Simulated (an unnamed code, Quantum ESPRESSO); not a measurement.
# honeycomb InAs, 2 layers, AA stacking: response to a perpendicular field, part 4 of 6

How does honeycomb InAs, 2 layers, AA stacking respond to a gate-like field without added charge?

Quantum ESPRESSO 7.5; plane-wave DFT, LDA, GBRV ultrasoft pseudopotentials; geometry and cross-check by the unnamed code with PAW datasets.

So far. Step 5 (Band structure: no field): Along this path the valence top lies at K and the conduction bottom at Γ. Step 6 (Ground state: field 0.1 V/Å): The dipole goes from 0.1276 to 0.1928 e Å, 0.6527 e Å per V/Å.

### 7. Electrostatic potential

Input file f1.pot.in:

```
&inputpp
  prefix = 'f1'
  outdir = './out'
  filplot = 'f1.pot.dat'
  plot_num = 11
/
```

Started as:

```bash
$ OMP_NUM_THREADS=1 mpirun -n 4 pp.x -in f1.pot.in > f1.pot.out
```

Numbers from this step:

| Item | Value |
| --- | --- |
| slope of the potential above | 0.1001 eV/Å |
| upper vacuum line continued to the top atoms, over the valence top | 4.061 eV |
| slope of the potential below | 0.09994 eV/Å |
| lower vacuum line continued to the bottom atoms, over the valence top | 5.708 eV |

The slope in the vacuum is 0.100 eV/Å for an applied 0.10 V/Å, as it should be.

### 8. Ground state: field 0.2 V/Å

Input file f2.in:

```
&control
  prefix = 'f2'
  outdir = './out'
  pseudo_dir = './pseudo'
  calculation = 'scf'
  tprnfor = .true.
  tefield = .true.
  dipfield = .true.
/
&system
  ibrav = 0
  nat = 4
  ntyp = 2
  ecutwfc = 40
  ecutrho = 200
  occupations = 'smearing'
  smearing = 'fd'
  degauss = 0.004
  edir = 3
  emaxpos = 0.97
  eopreg = 0.04
  eamp = 0.00388938
/
&electrons
  conv_thr = 1e-09
  mixing_beta = 0.4
  electron_maxstep = 120
  mixing_mode = 'plain'
  startingpot = 'file'
/
ATOMIC_SPECIES
  As  74.9216  as_lda_v1.uspp.F.UPF
  In  114.8180  in_lda_v1.4.uspp.F.UPF
CELL_PARAMETERS angstrom
  4.32491315612067 -0.00000000000000 -0.00000000000000
  -2.16245657806033 3.74548466236203 0.00000000000000
  -0.00000000000000 -0.00000000000000 21.62000000000000
ATOMIC_POSITIONS crystal
  As  0.666666666667 0.333333333333 0.382647495631
  In  0.333333333333 0.666666666667 0.415073543986
  As  0.666666666667 0.333333333333 0.584825317193
  In  0.333333333333 0.666666666667 0.617453643190
K_POINTS automatic
  6 6 1 0 0 0
```

Started as:

```bash
$ cp -r out/f0.save out/f2.save
$ OMP_NUM_THREADS=1 mpirun -n 4 pw.x -nk 2 -in f2.in > f2.out
```

The log of the run:

```text
[banner, memory and clock lines left out]
Program PWSCF v.7.5 starts
[...]
number of electrons       =        36.00
     number of Kohn-Sham states=           22
     kinetic-energy cutoff     =      40.0000  Ry
     charge density cutoff     =     200.0000  Ry
[...]
number of k points=    20  Fermi-Dirac smearing, width (Ry)=  0.0040
[...]
Dense  grid:   112995 G-vectors     FFT dimensions: (  40,  40, 192)
[...]
The initial density is read from file :
[...]
negative rho (up, down):  2.963E-04 0.000E+00
[...]
Starting wfcs are   26 randomized atomic wfcs
[...]
negative rho (up, down):  2.958E-04 0.000E+00
[...]
estimated scf accuracy    <       0.03273307 Ry
[...]
negative rho (up, down):  2.921E-04 0.000E+00
[...]
estimated scf accuracy    <       0.33200367 Ry
[...]
negative rho (up, down):  2.935E-04 0.000E+00
[...]
estimated scf accuracy    <       0.00387503 Ry
[...]
negative rho (up, down):  2.946E-04 0.000E+00
[...]
estimated scf accuracy    <       0.00217163 Ry
[...]
negative rho (up, down):  2.953E-04 0.000E+00
[...]
estimated scf accuracy    <       0.00111543 Ry
[...]
negative rho (up, down):  2.961E-04 0.000E+00
[...]
estimated scf accuracy    <       0.00034578 Ry
[...]
negative rho (up, down):  2.966E-04 0.000E+00
[...]
estimated scf accuracy    <       0.00001778 Ry
[...]
negative rho (up, down):  2.970E-04 0.000E+00
[...]
estimated scf accuracy    <       0.00000833 Ry
[...]
negative rho (up, down):  2.971E-04 0.000E+00
[...]
estimated scf accuracy    <       0.00000008 Ry
[...]
negative rho (up, down):  2.971E-04 0.000E+00
[...]
estimated scf accuracy    <       0.00000004 Ry
[...]
negative rho (up, down):  2.971E-04 0.000E+00
[...]
estimated scf accuracy    <          1.9E-09 Ry
[...]
negative rho (up, down):  2.971E-04 0.000E+00
[...]
estimated scf accuracy    <          6.0E-09 Ry
[...]
negative rho (up, down):  2.971E-04 0.000E+00
[...]
Computed dipole along edir(3) :
        Dipole                0.4866 Ry au,          1.2369 Debye
        Dipole field          0.0026 Ry au,
        E field amplitude [Ha a.u.]:  3.8894E-03
        Potential amp.        0.1021 Ry
        Total length         39.2216 bohr
[...]
the Fermi energy is    -1.2534 ev
!    total energy              =    -345.73936872 Ry
     estimated scf accuracy    <          2.6E-11 Ry
     smearing contrib. (-TS)   =      -0.00029593 Ry
     internal energy E=F+TS    =    -345.73907279 Ry
[...]
one-electron contribution =    -923.15478560 Ry
     hartree contribution      =     475.25331998 Ry
     xc contribution           =    -136.35474229 Ry
     ewald contribution        =     238.51966133 Ry
     electric field correction =      -0.00252623 Ry
     convergence has been achieved in  13 iterations
     negative rho (up, down):  2.971E-04 0.000E+00
[...]
Total force =     0.016197     Total SCF correction =     0.000032
[...]
```

This step gave:

| Item | Value |
| --- | --- |
| free energy | -4704.0238 eV |
| energy at zero smearing | -4704.0217 eV |
| Fermi energy | -1.253 eV |
| dipole along the normal | 0.2575 e·Å |
| valence top, on the run's zero | -1.376 eV |
| conduction bottom, on the run's zero | -1.184 eV |
| gap by band count | 0.1921 eV |

The dipole goes from 0.1276 to 0.2575 e Å, 0.6498 e Å per V/Å.

### 9. Electrostatic potential

Input file f2.pot.in:

```
&inputpp
  prefix = 'f2'
  outdir = './out'
  filplot = 'f2.pot.dat'
  plot_num = 11
/
```

Started as:

```bash
$ OMP_NUM_THREADS=1 mpirun -n 4 pp.x -in f2.pot.in > f2.pot.out
```

Numbers from this step:

```
slope of the potential above                                          : 0.2001 eV/Å
upper vacuum line continued to the top atoms, over the valence top    : 3.970 eV
slope of the potential below                                          : 0.1999 eV/Å
lower vacuum line continued to the bottom atoms, over the valence top : 5.831 eV
```

The slope in the vacuum is 0.200 eV/Å for an applied 0.20 V/Å, as it should be.

### 10. Bands along a path: field 0.2 V/Å

Input file f2.bands.in:

```
&control
  prefix = 'f2.bands'
  outdir = './out'
  pseudo_dir = './pseudo'
  calculation = 'bands'
  tefield = .true.
  dipfield = .true.
/
&system
  ibrav = 0
  nat = 4
  ntyp = 2
  ecutwfc = 40
  ecutrho = 200
  occupations = 'smearing'
  smearing = 'fd'
  degauss = 0.004
  edir = 3
  emaxpos = 0.97
  eopreg = 0.04
  eamp = 0.00388938
  nbnd = 24
/
&electrons
  conv_thr = 1e-07
  mixing_beta = 0.4
  electron_maxstep = 120
  mixing_mode = 'local-TF'
/
ATOMIC_SPECIES
  As  74.9216  as_lda_v1.uspp.F.UPF
  In  114.8180  in_lda_v1.4.uspp.F.UPF
CELL_PARAMETERS angstrom
  4.32491315612067 -0.00000000000000 -0.00000000000000
  -2.16245657806033 3.74548466236203 0.00000000000000
  -0.00000000000000 -0.00000000000000 21.62000000000000
ATOMIC_POSITIONS crystal
  As  0.666666666667 0.333333333333 0.382647495631
  In  0.333333333333 0.666666666667 0.415073543986
  As  0.666666666667 0.333333333333 0.584825317193
  In  0.333333333333 0.666666666667 0.617453643190
K_POINTS crystal_b
4
  0.0000000000 0.0000000000 0.0000000000 14
  0.5000000000 0.0000000000 0.0000000000 14
  0.3333333333 0.3333333333 0.0000000000 14
  0.0000000000 0.0000000000 0.0000000000 1
```

Started as:

```bash
$ cp -r out/f2.save out/f2.bands.save
$ cp out/f2.xml out/f2.bands.xml
$ OMP_NUM_THREADS=1 mpirun -n 4 pw.x -nk 4 -in f2.bands.in > f2.bands.out
```

The log of the run:

```text
[banner, memory and clock lines left out]
Program PWSCF v.7.5 starts
[citation notice left out]

[...]
bravais-lattice index     =            0
     lattice parameter (alat)  =       8.1729  a.u.
     unit-cell volume          =    2363.4026 (a.u.)^3
     number of atoms/cell      =            4
     number of atomic types    =            2
     number of electrons       =        36.00
     number of Kohn-Sham states=           24
     kinetic-energy cutoff     =      40.0000  Ry
     charge density cutoff     =     200.0000  Ry
     Exchange-correlation=  SLA  PZ   NOGX NOGC
                           (   1   1   0   0   0   0   0)

[...]
PseudoPot. # 1 for As read from file:
     ./pseudo/as_lda_v1.uspp.F.UPF
     Pseudo is Ultrasoft + core correction, Zval =  5.0
     Generated by new atomic code, or converted to UPF format
     Using radial grid of  875 points,  6 beta functions with:
                l(1) =   0
                l(2) =   0
                l(3) =   1
                l(4) =   1
                l(5) =   2
                l(6) =   2
     Q(r) pseudized with  8 coefficients,  rinner =    1.300   1.300   1.300
                                                       1.300   1.300

     PseudoPot. # 2 for In read from file:
     ./pseudo/in_lda_v1.4.uspp.F.UPF
     Pseudo is Ultrasoft + core correction, Zval = 13.0
     Generated by new atomic code, or converted to UPF format
     Using radial grid of  889 points,  6 beta functions with:
                l(1) =   0
                l(2) =   0
                l(3) =   1
                l(4) =   1
                l(5) =   2
                l(6) =   2
     Q(r) pseudized with  6 coefficients,  rinner =    1.400   1.400   1.400
                                                       1.400   1.400

     atomic species   valence    mass     pseudopotential
     As                5.00    74.92160     As( 1.00)
     In               13.00   114.81800     In( 1.00)

     No symmetry found

[...]
number of k points=    43  Fermi-Dirac smearing, width (Ry)=  0.0040
[...]
Dense  grid:   112995 G-vectors     FFT dimensions: (  40,  40, 192)

     Smooth grid:    80997 G-vectors     FFT dimensions: (  36,  36, 180)

     The potential is recalculated from file :
     ./out/f2.bands.save/charge-density

     negative rho (up, down):  2.971E-04 0.000E+00

     Adding external electric field

     Computed dipole along edir(3) :
        Dipole                0.4866 Ry au,          1.2369 Debye
        Dipole field          0.0026 Ry au,

        E field amplitude [Ha a.u.]:  3.8894E-03
        Potential amp.        0.1021 Ry
        Total length         39.2216 bohr

     Starting wfcs are   26 randomized atomic wfcs

     Band Structure Calculation
     Davidson diagonalization with overlap

     ethr =  2.78E-10,  avg # of iterations = 52.9

     End of band structure calculation

          k = 0.0000 0.0000 0.0000 ( 10121 PWs)   bands (ev):

   -15.9234 -15.8279 -15.8279 -15.7401 -15.7401 -15.5062 -15.4075 -15.4075
   -15.3198 -15.3198 -12.4723 -11.9945  -4.6268  -3.7596  -1.9540  -1.9540
    -1.4884  -1.4884  -1.1842  -0.7698   1.2994   2.5108   2.9506   2.9506

          k = 0.0357 0.0206 0.0000 ( 10113 PWs)   bands (ev):

   -15.9234 -15.8282 -15.8275 -15.7402 -15.7398 -15.5061 -15.4079 -15.4071
   -15.3199 -15.3194 -12.4621 -11.9844  -4.6262  -3.7866  -2.1181  -1.9762
    -1.6946  -1.5105  -1.0105  -0.5616   1.3138   2.5009   2.9185   2.9922

[...]
```

Band numbers count within the set of bands kept for display. Electronic bands along the path, in eV, zero at the highest filled level of the SCF mesh; v1 is the highest filled band, c1 the lowest empty one:

| point | v4 | v3 | v2 | v1 | c1 | c2 | c3 | c4 |
| --- | --- | --- | --- | --- | --- | --- | --- | --- |
| Γ | -0.58 | -0.58 | -0.11 | -0.11 | 0.19 | 0.61 | 2.68 | 3.89 |
| M | -1.83 | -1.37 | -1.36 | -0.46 | 0.77 | 1.41 | 2.21 | 2.62 |
| K | -3.22 | -2.73 | -0.91 | 0.00 | 0.68 | 1.86 | 3.98 | 5.15 |
| Γ | -0.58 | -0.58 | -0.11 | -0.11 | 0.19 | 0.61 | 2.68 | 3.89 |

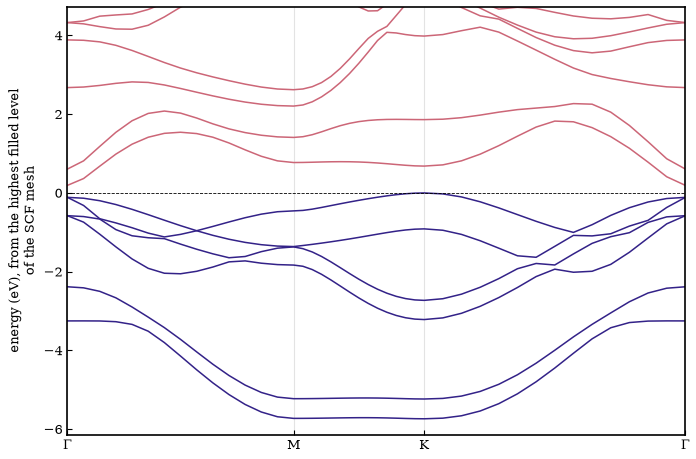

Electronic bands along the path; lines of filled and empty bands in two colours.

Upper empty bands that drop with the field can be states of the vacuum, held by the sawtooth; they depend on the cell's width.

Along this path the valence top lies at K and the conduction bottom at Γ.

### 11. Ground state: field 0.3 V/Å

f3.in, as its differences from the input of step 8:

```diff
@@ -1,3 +1,3 @@
 &control
-  prefix = 'f2'
+  prefix = 'f3'
   outdir = './out'
@@ -21,3 +21,3 @@
   eopreg = 0.04
-  eamp = 0.00388938
+  eamp = 0.00583407
 /
```

Started as:

```bash
$ cp -r out/f0.save out/f3.save
$ OMP_NUM_THREADS=1 mpirun -n 4 pw.x -nk 2 -in f3.in > f3.out
```

The log of the run:

```text
[banner, memory and clock lines left out]
Program PWSCF v.7.5 starts
[...]
number of electrons       =        36.00
     number of Kohn-Sham states=           22
     kinetic-energy cutoff     =      40.0000  Ry
     charge density cutoff     =     200.0000  Ry
[...]
number of k points=    20  Fermi-Dirac smearing, width (Ry)=  0.0040
[...]
Dense  grid:   112995 G-vectors     FFT dimensions: (  40,  40, 192)
[...]
The initial density is read from file :
[...]
negative rho (up, down):  2.963E-04 0.000E+00
[...]
Starting wfcs are   26 randomized atomic wfcs
[...]
negative rho (up, down):  2.894E-04 0.000E+00
[...]
estimated scf accuracy    <       0.09186294 Ry
[...]
negative rho (up, down):  2.814E-04 0.000E+00
[...]
estimated scf accuracy    <       3.88066586 Ry
[...]
negative rho (up, down):  2.836E-04 0.000E+00
[...]
estimated scf accuracy    <       0.01757718 Ry
[...]
negative rho (up, down):  2.868E-04 0.000E+00
[...]
estimated scf accuracy    <       0.01010364 Ry
[...]
negative rho (up, down):  2.897E-04 0.000E+00
[...]
estimated scf accuracy    <       0.00656615 Ry
[...]
negative rho (up, down):  2.910E-04 0.000E+00
[...]
estimated scf accuracy    <       0.00383250 Ry
[...]
negative rho (up, down):  2.928E-04 0.000E+00
[...]
estimated scf accuracy    <       0.00281671 Ry
[...]
negative rho (up, down):  2.944E-04 0.000E+00
[...]
estimated scf accuracy    <       0.00118411 Ry
[...]
negative rho (up, down):  2.955E-04 0.000E+00
[...]
estimated scf accuracy    <       0.00030921 Ry
[...]
negative rho (up, down):  2.967E-04 0.000E+00
[...]
estimated scf accuracy    <       0.00006015 Ry
[...]
negative rho (up, down):  2.965E-04 0.000E+00
[...]
estimated scf accuracy    <       0.00000927 Ry
[...]
negative rho (up, down):  2.966E-04 0.000E+00
[...]
estimated scf accuracy    <       0.00000010 Ry
[...]
negative rho (up, down):  2.966E-04 0.000E+00
[...]
estimated scf accuracy    <       0.00000024 Ry
[...]
negative rho (up, down):  2.966E-04 0.000E+00
[...]
estimated scf accuracy    <       0.00000001 Ry
[...]
negative rho (up, down):  2.966E-04 0.000E+00
[...]
estimated scf accuracy    <          2.5E-09 Ry
[...]
negative rho (up, down):  2.966E-04 0.000E+00
[...]
Computed dipole along edir(3) :
        Dipole                0.6081 Ry au,          1.5457 Debye
        Dipole field          0.0032 Ry au,
        E field amplitude [Ha a.u.]:  5.8341E-03
        Potential amp.        0.2040 Ry
        Total length         39.2216 bohr
[...]
the Fermi energy is    -1.2408 ev
!    total energy              =    -345.74149774 Ry
     estimated scf accuracy    <          8.5E-10 Ry
     smearing contrib. (-TS)   =      -0.00024256 Ry
     internal energy E=F+TS    =    -345.74125518 Ry
[...]
one-electron contribution =    -923.12708822 Ry
     hartree contribution      =     475.22680196 Ry
     xc contribution           =    -136.35550092 Ry
     ewald contribution        =     238.51966133 Ry
     electric field correction =      -0.00512933 Ry
     convergence has been achieved in  16 iterations
     negative rho (up, down):  2.966E-04 0.000E+00
[...]
Total force =     0.015196     Total SCF correction =     0.000158
[...]
```

Read from the output:

| Quantity | Value |
| --- | --- |
| free energy | -4704.0527 eV |
| energy at zero smearing | -4704.0511 eV |
| Fermi energy | -1.241 eV |
| dipole along the normal | 0.3218 e·Å |
| valence top, on the run's zero | -1.380 eV |
| conduction bottom, on the run's zero | -1.152 eV |
| gap by band count | 0.2279 eV |

The dipole goes from 0.1276 to 0.3218 e Å, 0.6475 e Å per V/Å.

### 12. Potential by pp.x

Input file f3.pot.in:

```
&inputpp
  prefix = 'f3'
  outdir = './out'
  filplot = 'f3.pot.dat'
  plot_num = 11
/
```

Started as:

```bash
$ OMP_NUM_THREADS=1 mpirun -n 4 pp.x -in f3.pot.in > f3.pot.out
```

Read from the output:

| Property | Result |
| --- | --- |
| slope of the potential above | 0.3001 eV/Å |
| upper vacuum line continued to the top atoms, over the valence top | 3.883 eV |
| slope of the potential below | 0.2999 eV/Å |
| lower vacuum line continued to the bottom atoms, over the valence top | 5.954 eV |

The slope in the vacuum is 0.300 eV/Å for an applied 0.30 V/Å, as it should be.

Each curve counts from the valence top of its own run.

The potential energy (potential at 0 V/Å) oscillates, so the rows of the table below give means over windows of 2.5 Å about each position, cut where the curve ends. Its maxima inside the range that stand out by 2 % of the span (Å: eV): 8.2: 15.2, 10.8: 4.39, 12.6: 14.6. Its minima: 7.5: 1.19, 9.0: -9.65, 11.9: 0.502, 13.3: -10.1.

The runs together. Potential energy against z; means over each step:

| z (Å) | potential at 0 V/Å (eV) | potential at 0.1 V/Å (eV) | potential at 0.2 V/Å (eV) | potential at 0.3 V/Å (eV) |
| --- | --- | --- | --- | --- |
| 0.0 | 5.55 | 4.94 | 4.33 | 3.72 |
| 2.5 | 5.58 | 5.13 | 4.68 | 4.22 |
| 5.0 | 5.56 | 5.36 | 5.15 | 4.95 |
| 7.5 | 5.78 | 5.76 | 5.73 | 5.70 |
| 10.0 | -0.216 | -0.211 | -0.207 | -0.205 |
| 12.5 | 1.97 | 2.01 | 2.05 | 2.09 |
| 15.0 | 2.38 | 2.47 | 2.58 | 2.68 |
| 17.5 | 4.16 | 4.47 | 4.80 | 5.13 |
| 20.0 | 4.19 | 4.73 | 5.27 | 5.82 |

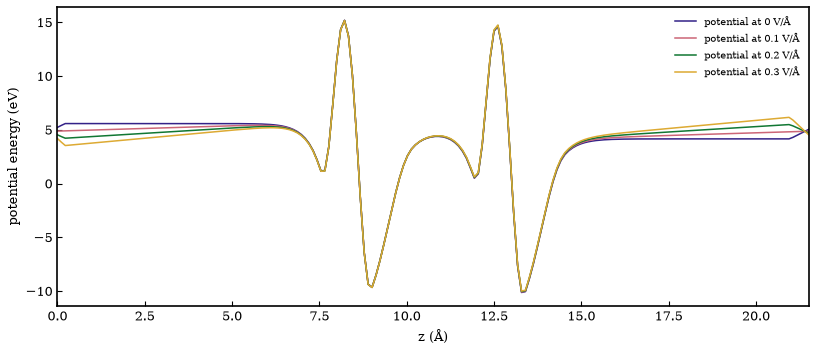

Potential energy against z.

[end of part 4 of 6]

[Logs are printed without paths, hosts, clocks, repeated set-up lines and the standing remarks that a program may print on its own settings, such as how far it seeks lower states.]

[Hosts, paths, dates, database ids (printed as entryN), source tags and the programs' standing remarks are cut or masked in the printed files.]

[Maps of the electrostatic potential energy from the unnamed code leave out the sawtooth potential of an applied field or a dipole correction, so their vacuum need not be flat; planar profiles and work functions include it.]
